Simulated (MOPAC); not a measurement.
**Run report: C3H2F4, frequency calculation (part 2 of 3)**

Continued. System: C3H2F4, SMILES C=C(F)C(F)(F)F. Method: PM3, closed shell (MOPAC 23.2.5). The geometry was optimised with PM3.

Geometry of the input (Å):
```
C  0.1379  -0.9834  1.0899
C  -0.0402  -0.5629  -0.1627
F  -0.2326  -1.3916  -1.1965
C  -0.0533  0.9102  -0.6134
F  -1.2158  1.2607  -1.2029
F  0.1331  1.8099  0.3742
F  0.9013  1.1799  -1.5287
H  0.1391  -2.0358  1.3612
H  0.2925  -0.2920  1.9137
```

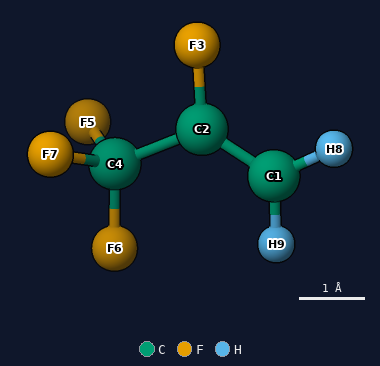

**Figure 1.** The structure as given in the input (ball-and-stick view, seen at a tilt; atoms are numbered from 1 in the order of the input).

## What the program printed, continued
```
           MASS-WEIGHTED COORDINATE ANALYSIS (NORMAL COORDINATES)

   Root No.       1         2         3         4         5         6         7         8

                 1 A"      2 A"      1 A'      2 A'      3 A'      3 A"      4 A'      5 A'

                  46.7     257.7     260.4     384.7     400.3     462.1     559.1     603.6

           1    0.0000   -0.0001    0.1216   -0.2028    0.1461   -0.0000    0.0483   -0.3666
           2   -0.0000   -0.0002   -0.3381    0.4831    0.1534   -0.0000   -0.0834   -0.0436
           3   -0.4983   -0.2681    0.0002   -0.0000   -0.0001    0.0627   -0.0001   -0.0001
           4   -0.0000   -0.0001    0.1311   -0.1777    0.1438   -0.0000    0.0349   -0.3215
           5   -0.0000   -0.0001    0.0846   -0.0760    0.1678   -0.0000    0.2398    0.2791
           6   -0.0174    0.2021    0.0001    0.0000   -0.0001   -0.3384   -0.0000   -0.0000
           7   -0.0000   -0.0002   -0.2995   -0.3876   -0.2208   -0.0000    0.1588    0.2962
           8    0.0000    0.0000    0.3897    0.0130    0.5078    0.0000    0.2907   -0.1040
           9    0.5526   -0.3107    0.0002    0.0001   -0.0001    0.0699    0.0000    0.0002
          10    0.0000    0.0000    0.1271    0.0227    0.0140    0.0000   -0.3568   -0.0657
          11    0.0000    0.0000    0.0780   -0.0416   -0.0111   -0.0000   -0.1060    0.3306
          12   -0.0032    0.2408   -0.0001   -0.0000    0.0000   -0.2582    0.0000   -0.0000
          13    0.2522    0.2737    0.1801    0.3250   -0.2457   -0.2851    0.0699   -0.0143
          14    0.1547   -0.4989   -0.2854   -0.1777   -0.2370   -0.3258    0.0821   -0.2702
          15   -0.1890    0.0624   -0.0416   -0.2131    0.1817   -0.1392   -0.4458   -0.0902
          16    0.0000    0.0002   -0.3754    0.0478    0.4501    0.0000   -0.0865    0.3846
          17    0.0000   -0.0000    0.3893   -0.0583   -0.3002    0.0000   -0.4445    0.2465
          18    0.3324    0.1109   -0.0001   -0.0001    0.0000    0.5968   -0.0000   -0.0002
          19   -0.2522   -0.2736    0.1799    0.3250   -0.2455    0.2852    0.0701   -0.0141
          20   -0.1547    0.4991   -0.2852   -0.1776   -0.2371    0.3258    0.0821   -0.2699
          21   -0.1890    0.0624    0.0413    0.2131   -0.1815   -0.1392    0.4460    0.0904
          22   -0.0000   -0.0000   -0.0519    0.0930    0.0404   -0.0000   -0.1177   -0.2676
          23   -0.0000   -0.0001   -0.1544    0.2423    0.0440   -0.0000   -0.1127   -0.1192
          24   -0.1549   -0.2535    0.0001    0.0000   -0.0001    0.1965   -0.0000   -0.0000
          25    0.0000    0.0000    0.1081   -0.2047    0.0477    0.0000    0.1406    0.0374
          26   -0.0000   -0.0001   -0.1449    0.2353    0.0424   -0.0000   -0.1067   -0.1088
          27   -0.2549   -0.0244    0.0000   -0.0000   -0.0000   -0.0392   -0.0000   -0.0001

   Root No.       9        10        11        12        13        14        15        16

                 4 A"      5 A"      6 A'      7 A'      6 A"      8 A'      9 A'     10 A'

                 646.6     678.4     853.6     990.3    1030.4    1305.3    1402.3    1498.2

           1   -0.0000    0.0000    0.2887    0.2467    0.0000   -0.0845    0.2457    0.2695
           2   -0.0000    0.0001   -0.1877    0.4280   -0.0000   -0.0589   -0.0241   -0.0807
           3    0.0058   -0.0472   -0.0002   -0.0001   -0.5085    0.0001    0.0002   -0.0001
           4   -0.0000    0.0000    0.1900    0.1279   -0.0000   -0.2095    0.0702   -0.0537
           5   -0.0000    0.0000   -0.2293   -0.1312    0.0000    0.2174    0.1570    0.7135
           6   -0.2315    0.7572   -0.0000    0.0000    0.2240    0.0000    0.0000   -0.0000
           7   -0.0001    0.0001   -0.1101   -0.2715    0.0000   -0.0448   -0.1178   -0.2341
           8    0.0000   -0.0000   -0.1404   -0.2915   -0.0000   -0.0974   -0.1995   -0.3836
           9   -0.0978   -0.1968    0.0003    0.0001   -0.0189   -0.0001   -0.0002    0.0001
          10    0.0000   -0.0000   -0.2406   -0.0344   -0.0000   -0.0869   -0.4406    0.3013
          11    0.0000   -0.0000    0.3073    0.0395   -0.0000    0.1269    0.5321   -0.2045
          12    0.1516   -0.1723   -0.0000   -0.0000   -0.0039    0.0000   -0.0000    0.0000
          13    0.1874   -0.2206   -0.1934   -0.0552   -0.0177    0.0796    0.2036   -0.0799
          14   -0.0287    0.0548   -0.0468   -0.0013    0.0076   -0.0145   -0.0306    0.0112
          15    0.1245   -0.1312   -0.3233   -0.0779   -0.0127    0.0959    0.2482   -0.1002
          16    0.0000   -0.0001    0.2550    0.0578   -0.0000   -0.0604   -0.1222    0.0080
          17   -0.0000    0.0000    0.2689    0.1089    0.0000   -0.1081   -0.2717    0.0035
          18   -0.1067    0.1187   -0.0003   -0.0001    0.0033    0.0001    0.0002   -0.0001
          19   -0.1873    0.2206   -0.1930   -0.0551    0.0177    0.0795    0.2033   -0.0798
          20    0.0288   -0.0549   -0.0465   -0.0012   -0.0076   -0.0146   -0.0308    0.0113
          21    0.1245   -0.1312    0.3236    0.0780   -0.0127   -0.0960   -0.2484    0.1003
          22   -0.0000    0.0000    0.3694   -0.3509   -0.0000    0.5824   -0.1199    0.0353
          23   -0.0000    0.0000    0.1315   -0.1615    0.0000    0.3544   -0.1276   -0.0519
          24    0.6629    0.0690   -0.0001   -0.0000    0.6084    0.0000    0.0000   -0.0000
          25    0.0000    0.0000   -0.1423    0.5829   -0.0000    0.4981   -0.1742   -0.1455
          26   -0.0000    0.0000    0.0947   -0.1962    0.0000   -0.3215    0.1444    0.1264
          27   -0.6001   -0.4464   -0.0001   -0.0000    0.5653    0.0000    0.0001   -0.0000

   Root No.      17        18        19        20        21

                 7 A"     11 A'     12 A'     13 A'     14 A'

                1550.0    1572.8    1901.6    3131.5    3143.5

           1    0.0000   -0.0712   -0.5533   -0.2354    0.0379
           2    0.0000    0.0264   -0.0116   -0.0533   -0.3211
           3    0.0106   -0.0000   -0.0000   -0.0000    0.0000
           4    0.0000    0.0218    0.7660    0.0316   -0.0054
           5    0.0000   -0.1115    0.1893   -0.0006   -0.0012
           6   -0.0546   -0.0000    0.0000   -0.0000    0.0000
           7    0.0001    0.0278   -0.1114    0.0016    0.0037
           8   -0.0000    0.0053   -0.1627    0.0009    0.0009
           9    0.0066   -0.0001   -0.0000   -0.0000    0.0000
          10   -0.0000    0.6172   -0.0604   -0.0003   -0.0022
          11    0.0000    0.5714    0.0065    0.0013    0.0005
          12    0.8377    0.0000   -0.0000    0.0000   -0.0000
          13   -0.2247   -0.1252   -0.0023   -0.0001   -0.0000
          14    0.0172   -0.0037    0.0090   -0.0000    0.0000
          15   -0.3104   -0.1459   -0.0001   -0.0001    0.0001
          16   -0.0000   -0.2260    0.0088   -0.0002   -0.0003
          17    0.0000   -0.3836   -0.0036   -0.0004    0.0004
          18   -0.0186    0.0001    0.0000    0.0000   -0.0000
          19    0.2246   -0.1251   -0.0023   -0.0001   -0.0000
          20   -0.0172   -0.0037    0.0090   -0.0000    0.0000
          21   -0.3104    0.1459    0.0001    0.0001   -0.0001
          22    0.0000   -0.0224   -0.0219    0.2976   -0.4216
          23    0.0000    0.0098    0.1184   -0.4912    0.6412
          24    0.0203   -0.0000   -0.0000    0.0000   -0.0000
          25   -0.0000    0.0100   -0.0385    0.4016    0.3026
          26    0.0000   -0.0141   -0.1111    0.6705    0.4636
          27   -0.0131   -0.0000    0.0000   -0.0000   -0.0000

          DESCRIPTION OF VIBRATIONS

 VIBRATION          1    1A"         ATOM PAIR     ENERGY CONTRIBUTION    RADIAL
 FREQUENCY            46.66         C 1 -- C 2         +32.2% (557.1%)      0.0%
 TRANSITION DIPOLE   0.2480         C 1 -- H 8         +16.6% (399.7%)      0.0%
 TRAVEL (Ang.)       0.6591         C 1 -- H 9         +15.4% (385.6%)      0.0%
 REDUCED MASS        3.3265         F 6 -- F 7          +5.4% (227.2%)      0.0%
 EFFECTIVE MASS    212.1171
 FORCE CONSTANT      0.0043

 VIBRATION          2    2A"         ATOM PAIR     ENERGY CONTRIBUTION    RADIAL
 FREQUENCY           257.67         F 5 -- F 7         +17.4% (143.4%)      0.0%
 TRANSITION DIPOLE   0.1420         C 2 -- C 4         +12.7% (122.4%)      0.0%
 TRAVEL (Ang.)       0.2442         C 4 -- F 6         +12.4% (120.7%)      0.0%
 REDUCED MASS        4.3896         C 4 -- F 7         +11.9% (118.6%)      0.6%
 EFFECTIVE MASS     21.4015         C 4 -- F 5         +11.9% (118.6%)      0.6%
 FORCE CONSTANT      0.1717

 VIBRATION          3    1A'         ATOM PAIR     ENERGY CONTRIBUTION    RADIAL
 FREQUENCY           260.36         C 1 -- C 2         +22.4% (173.0%)      0.1%
 TRANSITION DIPOLE   0.3152         C 1 -- H 9         +16.6% (148.9%)     65.4%
 TRAVEL (Ang.)       0.2737         C 1 -- H 8         +11.9% (125.8%)     96.6%
 REDUCED MASS        3.4563         C 2 -- C 4         +10.0% (115.7%)     15.8%
 EFFECTIVE MASS     30.4083
 FORCE CONSTANT      0.1380

 VIBRATION          4    2A'         ATOM PAIR     ENERGY CONTRIBUTION    RADIAL
 FREQUENCY           384.65         C 1 -- C 2         +30.6% (162.5%)      0.2%
 TRANSITION DIPOLE   0.2719         C 1 -- H 9         +27.7% (154.7%)     72.5%
 TRAVEL (Ang.)       0.2580         C 1 -- H 8         +19.1% (128.4%)     90.3%
 REDUCED MASS        2.6331         C 2 -- C 4          +7.4% ( 80.0%)     18.6%
 EFFECTIVE MASS     27.4204
 FORCE CONSTANT      0.2295

 VIBRATION          5    3A'         ATOM PAIR     ENERGY CONTRIBUTION    RADIAL
 FREQUENCY           400.25         C 1 -- C 2         +18.1% ( 84.2%)      2.5%
 TRANSITION DIPOLE   0.5406         C 2 -- C 4         +17.1% ( 81.6%)     10.3%
 TRAVEL (Ang.)       0.1976         C 2 -- F 3         +13.4% ( 72.3%)      2.8%
 REDUCED MASS        4.3161         C 1 -- H 8         +11.6% ( 67.4%)      5.3%
 EFFECTIVE MASS     19.9489
 FORCE CONSTANT      0.4074

 VIBRATION          6    3A"         ATOM PAIR     ENERGY CONTRIBUTION    RADIAL
 FREQUENCY           462.08         C 4 -- F 6         +16.3% ( 90.0%)      0.0%
 TRANSITION DIPOLE   0.5824         F 5 -- F 7         +14.2% ( 84.2%)      0.0%
 TRAVEL (Ang.)       0.1853         F 6 -- F 7         +13.8% ( 82.8%)     74.1%
 REDUCED MASS        4.2491         F 5 -- F 6         +13.8% ( 82.8%)     73.9%
 EFFECTIVE MASS     17.6685         C 2 -- C 4         +12.2% ( 77.8%)      0.0%
 FORCE CONSTANT      0.5345

 VIBRATION          7    4A'         ATOM PAIR     ENERGY CONTRIBUTION    RADIAL
 FREQUENCY           559.08         C 2 -- C 4         +16.6% (104.1%)      1.1%
 TRANSITION DIPOLE   0.7264         F 6 -- F 7         +12.7% ( 90.9%)      5.0%
 TRAVEL (Ang.)       0.2010         F 5 -- F 6         +12.7% ( 90.9%)      5.1%
 REDUCED MASS        2.9854         F 5 -- F 7         +12.5% ( 90.2%)    100.0%
 EFFECTIVE MASS     17.7802         C 4 -- F 7         +11.7% ( 87.4%)      2.6%
 FORCE CONSTANT      0.5498         C 4 -- F 5         +11.7% ( 87.3%)      2.5%
                            C 4 -- F 6         +10.4% ( 82.2%)     13.6%

 VIBRATION          8    5A'         ATOM PAIR     ENERGY CONTRIBUTION    RADIAL
 FREQUENCY           603.57         C 2 -- C 4         +15.3% (102.8%)     16.4%
 TRANSITION DIPOLE   1.1558         C 2 -- F 3         +13.3% ( 95.6%)      0.1%
 TRAVEL (Ang.)       0.2338         C 1 -- H 8         +12.8% ( 93.9%)     88.4%
 REDUCED MASS        2.0433         C 1 -- H 9         +11.2% ( 87.8%)     15.1%
 EFFECTIVE MASS     16.0958         C 1 -- C 2         +10.2% ( 84.0%)      1.9%
 FORCE CONSTANT      0.4386

 VIBRATION          9    4A"         ATOM PAIR     ENERGY CONTRIBUTION    RADIAL
 FREQUENCY           646.58         C 1 -- H 8         +29.9% ( 78.6%)      0.0%
 TRANSITION DIPOLE   0.1903         C 1 -- H 9         +24.5% ( 71.2%)      0.0%
 TRAVEL (Ang.)       0.4706         F 5 -- F 7          +9.2% ( 43.5%)      0.0%
 REDUCED MASS        0.4709         C 2 -- C 4          +8.3% ( 41.3%)      0.0%
 EFFECTIVE MASS      3.9128
 FORCE CONSTANT      0.1160

 VIBRATION         10    5A"         ATOM PAIR     ENERGY CONTRIBUTION    RADIAL
 FREQUENCY           678.39         C 2 -- C 4         +24.8% ( 81.9%)      0.0%
 TRANSITION DIPOLE   0.4629         C 2 -- F 3         +19.1% ( 71.8%)      0.0%
 TRAVEL (Ang.)       0.1536         C 1 -- C 2         +18.1% ( 70.0%)      0.0%
 REDUCED MASS        4.2123         C 1 -- H 9          +8.4% ( 47.6%)      0.0%
 EFFECTIVE MASS     11.2740
 FORCE CONSTANT      1.1422

 VIBRATION         11    6A'         ATOM PAIR     ENERGY CONTRIBUTION    RADIAL
 FREQUENCY           853.58         C 2 -- C 4         +15.3% ( 78.0%)     99.6%
 TRANSITION DIPOLE   0.6277         C 1 -- H 8         +10.7% ( 65.3%)     46.7%
 TRAVEL (Ang.)       0.2135         C 1 -- H 9         +10.1% ( 63.4%)      0.0%
 REDUCED MASS        1.7338         F 5 -- F 7          +9.8% ( 62.4%)    100.0%
 EFFECTIVE MASS     14.0893
 FORCE CONSTANT      0.7443

 VIBRATION         12    7A'         ATOM PAIR     ENERGY CONTRIBUTION    RADIAL
 FREQUENCY           990.26         C 1 -- H 9         +33.8% ( 83.1%)     24.5%
 TRANSITION DIPOLE   0.2221         C 1 -- H 8         +31.2% ( 79.8%)      4.3%
 TRAVEL (Ang.)       0.2220         C 1 -- C 2         +18.3% ( 61.1%)      4.3%
 REDUCED MASS        1.3819         C 2 -- F 3          +8.6% ( 41.8%)     67.4%
 EFFECTIVE MASS      8.2093
 FORCE CONSTANT      0.7984

 VIBRATION         13    6A"         ATOM PAIR     ENERGY CONTRIBUTION    RADIAL
 FREQUENCY          1030.38         C 1 -- H 8         +45.2% ( 68.0%)      0.0%
 TRANSITION DIPOLE   0.5402         C 1 -- H 9         +39.6% ( 63.6%)      0.0%
 TRAVEL (Ang.)       0.2468         C 1 -- C 2         +11.5% ( 34.4%)      0.0%
 REDUCED MASS        1.0745         C 2 -- F 3          +1.8% ( 13.5%)      0.0%
 EFFECTIVE MASS      3.2841
 FORCE CONSTANT      0.6722

 VIBRATION         14    8A'         ATOM PAIR     ENERGY CONTRIBUTION    RADIAL
 FREQUENCY          1305.26         C 1 -- H 8         +34.1% ( 59.4%)      0.0%
 TRANSITION DIPOLE   0.2800         C 1 -- H 9         +25.0% ( 50.9%)      1.8%
 TRAVEL (Ang.)       0.3328         C 2 -- F 3          +9.8% ( 31.8%)     23.6%
 REDUCED MASS        0.4665         C 2 -- C 4          +8.2% ( 29.2%)     90.2%
 EFFECTIVE MASS      3.2088
 FORCE CONSTANT      0.4683

 VIBRATION         15    9A'         ATOM PAIR     ENERGY CONTRIBUTION    RADIAL
 FREQUENCY          1402.29         C 4 -- F 5         +20.0% ( 69.8%)     47.0%
 TRANSITION DIPOLE   2.1800         C 4 -- F 7         +20.0% ( 69.8%)     47.0%
 TRAVEL (Ang.)       0.1188         C 4 -- F 6         +18.9% ( 67.9%)     39.0%
 REDUCED MASS        3.4091         C 2 -- C 4         +14.4% ( 59.2%)     90.0%
 EFFECTIVE MASS     13.4297
 FORCE CONSTANT      3.9497

 VIBRATION         16   10A'         ATOM PAIR     ENERGY CONTRIBUTION    RADIAL
 FREQUENCY          1498.16         C 2 -- F 3         +31.3% ( 81.1%)     83.5%
 TRANSITION DIPOLE   2.3019         C 2 -- C 4         +23.4% ( 70.2%)     94.0%
 TRAVEL (Ang.)       0.1033         C 1 -- C 2         +21.2% ( 66.8%)     14.2%
 REDUCED MASS        4.2216         C 4 -- F 5          +5.4% ( 33.6%)     50.6%
 EFFECTIVE MASS     13.0997
 FORCE CONSTANT      5.5827

 VIBRATION         17    7A"         ATOM PAIR     ENERGY CONTRIBUTION    RADIAL
 FREQUENCY          1549.95         C 4 -- F 5         +27.5% ( 86.8%)     80.3%
 TRANSITION DIPOLE   4.0532         C 4 -- F 7         +27.5% ( 86.8%)     80.4%
 TRAVEL (Ang.)       0.0804         C 2 -- C 4         +18.7% ( 71.5%)      0.0%
 REDUCED MASS        6.7368         C 4 -- F 6         +18.5% ( 71.1%)      0.0%
 EFFECTIVE MASS     13.9065
 FORCE CONSTANT      9.5355

 VIBRATION         18   11A'         ATOM PAIR     ENERGY CONTRIBUTION    RADIAL
 FREQUENCY          1572.76         C 4 -- F 6         +30.8% ( 92.7%)     95.9%
 TRANSITION DIPOLE   3.1630         C 4 -- F 7         +21.0% ( 76.4%)     32.5%
 TRAVEL (Ang.)       0.0793         C 4 -- F 5         +21.0% ( 76.4%)     32.7%
 REDUCED MASS        6.8125         C 2 -- C 4         +19.2% ( 73.3%)      5.6%
 EFFECTIVE MASS     13.7700
 FORCE CONSTANT      9.9284
```

Cost: the MOPAC run behind this (9 atoms in its input) took 0.16 s of wall time on one thread of Intel Xeon Platinum 8488C (Sapphire Rapids). Command: `mopac run.mop`. The host was shared, so the time is rough.
